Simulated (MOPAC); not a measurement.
**AM1 (photon energies (0, 1.17) eV) run of C2H5IO2 (SMILES OCOCI)**

Aim: the energy difference between two shapes of C2H5IO2 at AM1 (photon energies (0, 1.17) eV), from 2 runs. 

The results are computed with MOPAC 23.2.5.

4 further runs of the same task are left out: 4 set aside as unsound or not needed.

**1. Starting point**

C2H5IO2: 10 atoms, total charge 0, spin state singlet. SMILES: `OCOCI`. The coordinates come from a GFN2-xTB relaxation. This is one conformer, not always the lowest.

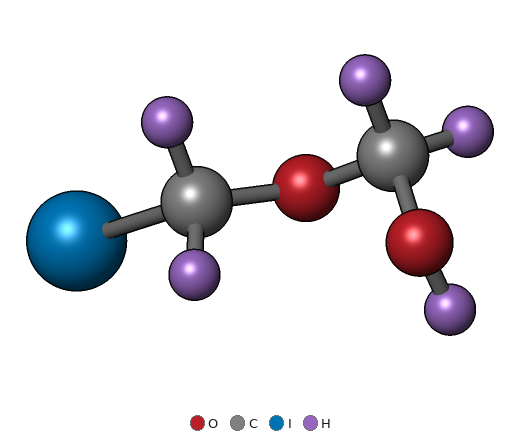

Viewed from a chosen angle; oxygen red, carbon grey, iodine blue, hydrogen purple.

**2. The response to a field at AM1 (photon energies (0, 1.17) eV)**

mol.sdf reads:

```

     RDKit          3D

 10  9  0  0  0  0  0  0  0  0999 V2000
   -0.4564   -1.4184    0.9651 O   0  0  0  0  0  0  0  0  0  0  0  0
    0.0401   -1.0889   -0.2868 C   0  0  0  0  0  0  0  0  0  0  0  0
   -0.3106    0.2051   -0.6953 O   0  0  0  0  0  0  0  0  0  0  0  0
    0.2950    1.2105    0.0570 C   0  0  0  0  0  0  0  0  0  0  0  0
   -0.2791    3.0813   -0.8048 I   0  0  0  0  0  0  0  0  0  0  0  0
   -1.4217   -1.4060    0.9438 H   0  0  0  0  0  0  0  0  0  0  0  0
    1.1323   -1.1940   -0.2143 H   0  0  0  0  0  0  0  0  0  0  0  0
   -0.3478   -1.7455   -1.0767 H   0  0  0  0  0  0  0  0  0  0  0  0
   -0.0392    1.2104    1.0981 H   0  0  0  0  0  0  0  0  0  0  0  0
    1.3873    1.1456    0.0140 H   0  0  0  0  0  0  0  0  0  0  0  0
  2  1  1  0
  3  2  1  0
  4  3  1  0
  5  4  1  0
  6  1  1  0
  7  2  1  0
  8  2  1  0
  9  4  1  0
 10  4  1  0
M  END
$$$$
```

c2h5io2.mop reads:

```
1SCF POLAR(E=(0.0,1.17)) AM1 AUX(PRECISION=9) THREADS=1


O  -0.45640 1 -1.41840 1  0.96510 1
C   0.04010 1 -1.08890 1 -0.28680 1
O  -0.31060 1  0.20510 1 -0.69530 1
C   0.29500 1  1.21050 1  0.05700 1
I  -0.27910 1  3.08130 1 -0.80480 1
H  -1.42170 1 -1.40600 1  0.94380 1
H   1.13230 1 -1.19400 1 -0.21430 1
H  -0.34780 1 -1.74550 1 -1.07670 1
H  -0.03920 1  1.21040 1  1.09810 1
H   1.38730 1  1.14560 1  0.01400 1
```

Started as:

```bash
$ obabel mol.sdf -omop -xk "1SCF POLAR(E=(0.0,1.17)) AM1 AUX(PRECISION=9) THREADS=1" -O c2h5io2.mop
$ mopac c2h5io2.mop
```

c2h5io2.out:

```text
MOPAC v23.2.5
AM1 CALCULATION RESULTS
[...]
           Empirical Formula: C2 H5 O2 I  =    10 atoms
      MOLECULAR POINT GROUP   :   C1
[...]
     SCF FIELD WAS ACHIEVED
[...]
          FINAL HEAT OF FORMATION =        -83.41700 KCAL/MOL =    -349.01673 KJ/MOL
          COSMO AREA              =        132.71 SQUARE ANGSTROMS
          COSMO VOLUME            =        120.42 CUBIC ANGSTROMS
          IONIZATION POTENTIAL    =         10.579573 EV
          HOMO LUMO ENERGIES (EV) =        -10.580 -0.051
          NO. OF FILLED LEVELS    =         16
          MOLECULAR WEIGHT        =        187.9648         POINT GROUP:  C1
[...]
              NET ATOMIC CHARGES AND DIPOLE CONTRIBUTIONS
  ATOM NO.   TYPE          CHARGE      No. of ELECS.   s-Pop       p-Pop
    1          O          -0.342134        6.3421     1.86502     4.47711
    2          C           0.096172        3.9038     1.22815     2.67568
    3          O          -0.281231        6.2812     1.87426     4.40697
    4          C          -0.142323        4.1423     1.26471     2.87761
    5          I           0.059824        6.9402     1.97406     4.96611
    6          H           0.215470        0.7845     0.78453
    7          H           0.098990        0.9010     0.90101
    8          H           0.098569        0.9014     0.90143
    9          H           0.103407        0.8966     0.89659
   10          H           0.093255        0.9067     0.90674
 DIPOLE           X         Y         Z       TOTAL
 POINT-CHG.     0.410    -0.126    -0.133     0.449
 HYBRID        -0.019    -1.075     0.459     1.169
 SUM            0.391    -1.201     0.326     1.305
[...]
          CARTESIAN COORDINATES
    NO.       ATOM         X         Y         Z
     1         O       -3.6546    0.6320   -0.2098
     2         C       -3.0309   -0.5494    0.1613
     3         O       -1.6709   -0.5836   -0.1756
     4         C       -0.8937    0.3173    0.5509
     5         I        1.1411    0.0146   -0.0323
     6         H       -3.6231    0.7265   -1.1703
     7         H       -3.1668   -0.6322    1.2494
     8         H       -3.4641   -1.4259   -0.3381
     9         H       -1.1483    1.3579    0.3322
    10         H       -0.9619    0.1332    1.6283
[...]
 * JOB ENDED NORMALLY *
[...]
```

Wall time 0.08 s (1 thread of Arm Neoverse N1, shared host).

**3. The distorted shape at the same level**

mol.sdf reads:

```

     RDKit          3D

 10  9  0  0  0  0  0  0  0  0999 V2000
   -0.3836   -1.4470    0.8754 O   0  0  0  0  0  0  0  0  0  0  0  0
   -0.0180   -1.0767   -0.2419 C   0  0  0  0  0  0  0  0  0  0  0  0
   -0.2843    0.2426   -0.6460 O   0  0  0  0  0  0  0  0  0  0  0  0
    0.3957    1.2162    0.0013 C   0  0  0  0  0  0  0  0  0  0  0  0
   -0.2894    3.0447   -0.7739 I   0  0  0  0  0  0  0  0  0  0  0  0
   -1.4914   -1.3500    0.9134 H   0  0  0  0  0  0  0  0  0  0  0  0
    1.1520   -1.1731   -0.2210 H   0  0  0  0  0  0  0  0  0  0  0  0
   -0.3507   -1.7144   -0.9958 H   0  0  0  0  0  0  0  0  0  0  0  0
    0.0819    1.2509    1.1134 H   0  0  0  0  0  0  0  0  0  0  0  0
    1.3309    1.1718   -0.0303 H   0  0  0  0  0  0  0  0  0  0  0  0
  2  1  1  0
  3  2  1  0
  4  3  1  0
  5  4  1  0
  6  1  1  0
  7  2  1  0
  8  2  1  0
  9  4  1  0
 10  4  1  0
M  END
$$$$
```

mol.mop reads:

```
AM1 1SCF POLAR(E=(0.0,1.17)) SINGLET AUX(PRECISION=9) THREADS=1


O  -0.38360 1 -1.44700 1  0.87540 1
C  -0.01800 1 -1.07670 1 -0.24190 1
O  -0.28430 1  0.24260 1 -0.64600 1
C   0.39570 1  1.21620 1  0.00130 1
I  -0.28940 1  3.04470 1 -0.77390 1
H  -1.49140 1 -1.35000 1  0.91340 1
H   1.15200 1 -1.17310 1 -0.22100 1
H  -0.35070 1 -1.71440 1 -0.99580 1
H   0.08190 1  1.25090 1  1.11340 1
H   1.33090 1  1.17180 1 -0.03030 1
```

Started as:

```bash
$ obabel mol.sdf -omop -xk "AM1 1SCF POLAR(E=(0.0,1.17)) SINGLET AUX(PRECISION=9) THREADS=1" -O mol.mop
$ mopac mol.mop
```

mol.out:

```text
MOPAC v23.2.5
AM1 CALCULATION RESULTS
[...]
           Empirical Formula: C2 H5 O2 I  =    10 atoms
      MOLECULAR POINT GROUP   :   C1
[...]
     SCF FIELD WAS ACHIEVED
[...]
          FINAL HEAT OF FORMATION =        -28.86620 KCAL/MOL =    -120.77619 KJ/MOL
          COSMO AREA              =        131.44 SQUARE ANGSTROMS
          COSMO VOLUME            =        118.85 CUBIC ANGSTROMS
          IONIZATION POTENTIAL    =         10.479635 EV
          HOMO LUMO ENERGIES (EV) =        -10.480  0.081
          NO. OF FILLED LEVELS    =         16
          MOLECULAR WEIGHT        =        187.9648         POINT GROUP:  C1
[...]
                             CARTESIAN COORDINATES
   1    O       -0.383600000    -1.447000000     0.875400000
   2    C       -0.018000000    -1.076700000    -0.241900000
   3    O       -0.284300000     0.242600000    -0.646000000
   4    C        0.395700000     1.216200000     0.001300000
   5    I       -0.289400000     3.044700000    -0.773900000
   6    H       -1.491400000    -1.350000000     0.913400000
   7    H        1.152000000    -1.173100000    -0.221000000
   8    H       -0.350700000    -1.714400000    -0.995800000
   9    H        0.081900000     1.250900000     1.113400000
  10    H        1.330900000     1.171800000    -0.030300000
           Empirical Formula: C2 H5 O2 I  =    10 atoms
[...]
              NET ATOMIC CHARGES AND DIPOLE CONTRIBUTIONS
  ATOM NO.   TYPE          CHARGE      No. of ELECS.   s-Pop       p-Pop
    1          O          -0.302477        6.3025     1.85680     4.44568
    2          C           0.121555        3.8784     1.19432     2.68413
    3          O          -0.306448        6.3064     1.86546     4.44099
    4          C          -0.123406        4.1234     1.23014     2.89327
    5          I           0.065392        6.9346     1.97261     4.96200
    6          H           0.239999        0.7600     0.76000
    7          H           0.076554        0.9234     0.92345
    8          H           0.070187        0.9298     0.92981
    9          H           0.076925        0.9231     0.92307
   10          H           0.081717        0.9183     0.91828
 DIPOLE           X         Y         Z       TOTAL
 POINT-CHG.    -0.221    -0.291     0.329     0.492
 HYBRID         0.248    -1.048     0.417     1.154
 SUM            0.027    -1.339     0.746     1.533
[...]
 * JOB ENDED NORMALLY *
[...]
```

Run time: 0.08 s. Hardware: 1 thread of Arm Neoverse N1, shared host.

**4. Results**

Level: AM1 (photon energies (0, 1.17) eV).

| quantity | value |
| --- | --- |
| first shape: dipole moment | 1.30 D |
| first shape: HOMO energy | -10.58 eV |
| first shape: LUMO energy | -0.05 eV |
| first shape: HOMO–LUMO gap | 10.53 eV |
| first shape: heat of formation | -83.4 kcal/mol |
| first shape: mean static polarisability | 68.2 bohr³ |
| distorted shape: dipole moment | 1.53 D |
| distorted shape: HOMO energy | -10.48 eV |
| distorted shape: LUMO energy | 0.08 eV |
| distorted shape: HOMO–LUMO gap | 10.56 eV |
| distorted shape: heat of formation | -28.9 kcal/mol |
| distorted shape: mean static polarisability | 68.1 bohr³ |
| energy change with the atoms displaced | 2.366 eV |

In words: With the atoms displaced the energy rises by 2.37 eV (55 kcal/mol). The first shape isn't relaxed at this level, so the change isn't measured from a minimum.
